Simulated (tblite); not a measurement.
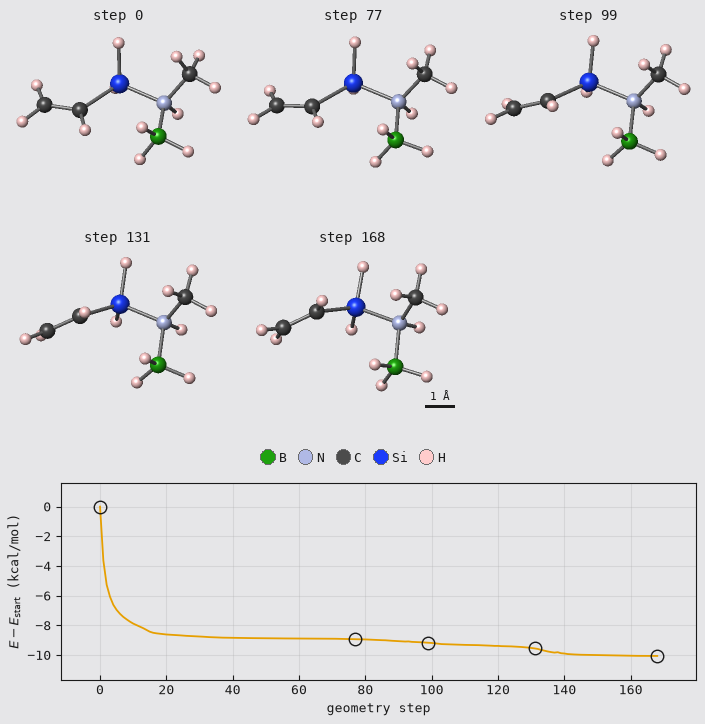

Frames of a relaxation of C₃H₁₂BNSi, marked on the history of the run. A ball-and-stick model, seen from a free direction.

The calculation used GFN2-xTB geometry optimisation, gas phase (tblite 0.8.0). 

Question: What happens along the run?

Answer: The energy falls by 10.1 kcal/mol in 168 geometry steps. The atom that moves furthest after the best rigid fit is an H atom (1.84 Å). By element the largest moves are H 1.84 Å, C 0.73 Å, B 0.51 Å, Si 0.34 Å, N 0.10 Å. Among the contacts that change: B–N 1.521 → 1.665 Å, H–N 1.048 → 1.014 Å, C–H 1.107 → 1.079 Å, C–Si 1.855 → 1.875 Å. Bond angles that change, for instance: C–Si–H 106.9° → 115.8°, H–B–H 106.1° → 112.7°, C–C–H 116.0° → 122.4°. Among other motions, groups turn about N–Si by about 50°, C–Si by about 40°. From step 0 to 77: an H atom moves most (0.32 Å), energy −8.93 kcal/mol. From step 77 to 99: an H atom moves most (0.60 Å), energy −0.24 kcal/mol. From step 99 to 131: an H atom moves most (0.55 Å), energy −0.38 kcal/mol. From step 131 to 168: an H atom moves most (0.50 Å), energy −0.51 kcal/mol.

The GFN2-xTB geometry optimisation behind this (18 atoms in its input) took 4.3 s (wall time) on one thread of Intel Xeon at 2.5 GHz, with a peak memory of 0.18 GiB. The host was shared with other jobs.
